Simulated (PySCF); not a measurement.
**CH$_{12}$OSi$_{4}$ (SMILES CO[Si]([SiH3])([SiH3])[SiH3]): density, localisation and related maps**

```xyz
18

C     1.9988    1.1919   -0.6492
O     0.9201    0.4199   -1.0569
Si   -0.2761   -0.1943   -0.0947
Si   -1.3481    1.6188    0.9400
Si   -1.4867   -1.2568   -1.7666
Si    0.7226   -1.6243    1.4750
H     1.6613    2.0729   -0.0944
H     2.6677    0.6123   -0.0062
H     2.5469    1.5155   -1.5346
H    -2.7310    1.2920    1.2957
H    -1.4103    2.8287    0.1090
H    -0.6946    2.0592    2.1826
H    -2.0065   -0.3931   -2.8307
H    -2.6605   -1.8570   -1.1198
H    -0.7958   -2.3565   -2.4473
H     1.5610   -0.9316    2.4664
H    -0.2889   -2.3594    2.2383
H     1.6114   -2.6322    0.8819
```

Geometry: GFN2-xTB.

All numbers below come from wB97X-D/def2-SVPD, SCF density, gas phase in PySCF.

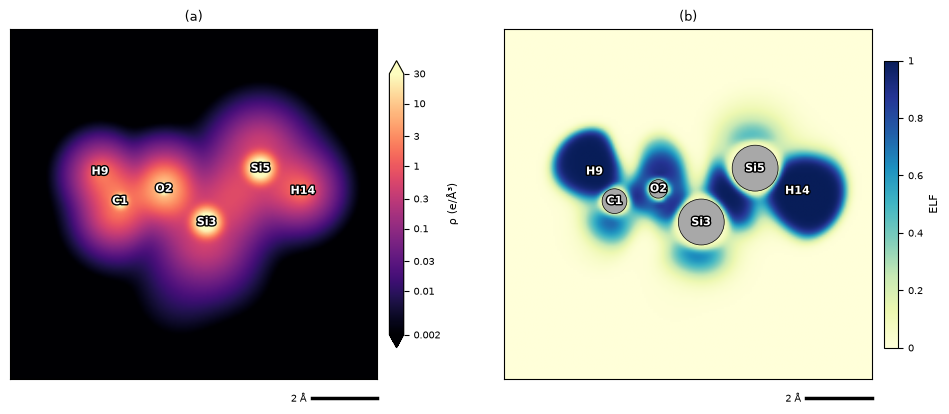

Figure 1. (a) total electron density; (b) electron localisation function on the plane of atoms C1, O2 and Si3. Grey discs cover the atomic cores in the ELF map.

Read the bonding off the picture.

Answer.
- Atoms in the plane: C, O, Si and H.
- C–O (1.39 Å): the density is about 2.1 e/Å³ at the midpoint, with its minimum of 1.8 e/Å³ about 0.5 Å from C; the ELF peaks at about 0.90 between the atoms: a shared but strongly polarised pair.
- Si–O (1.65 Å): ρ at the midpoint is about 1.1 e/Å³; the ELF peaks at about 0.85 between the atoms; a polar covalent bond.
- Si–Si (2.32 Å): the density is about 0.67 e/Å³ at the midpoint; the ELF peaks at about 1 between the atoms (a covalent bond).
- C–H (1.09 Å): ρ is about 2 e/Å³ halfway; the ELF climbs to about 1 towards the hydrogen, as it does in any bond to H (an ordinary covalent bond to hydrogen).
- Si–H (1.47 Å): ρ is about 0.78 e/Å³ halfway; the ELF climbs to about 1 towards the hydrogen.
- The ELF also peaks beside O2, away from the bonds: lone-pair regions.

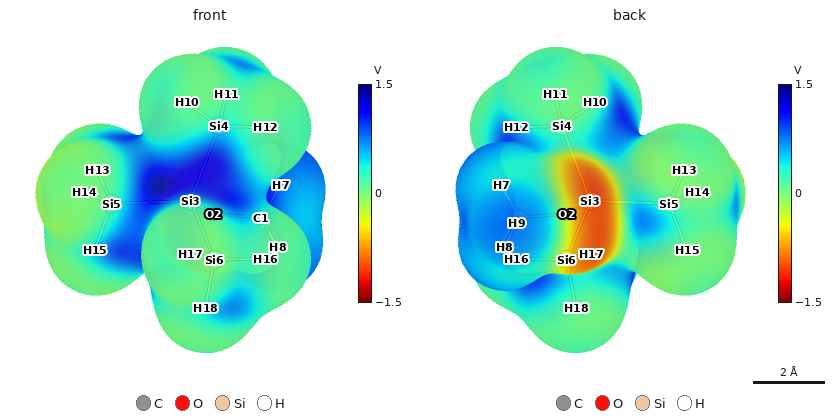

Figure 2. The molecular electrostatic potential painted on the density surface at 0.002 e/bohr³, seen from the front and from behind; the colour scale runs from red (negative) to blue (positive).

Where is the surface potential most negative and most positive?

Answer. The most negative region (about −1.0 V) lies over O2, the most positive (about +1.2 V) over Si3 and Si4. O2 is a likely acceptor of a hydrogen bond.

What dipole moment does the calculation give?

Answer. Its dipole moment is 1.10 D.

Time and hardware: the TDDFT wB97X-D/def2-SVPD run behind this (18 atoms in its input) needed 74 s on one thread of Intel Xeon Platinum 8259CL, with a peak memory of 1.1 GiB. The host was shared with other jobs.
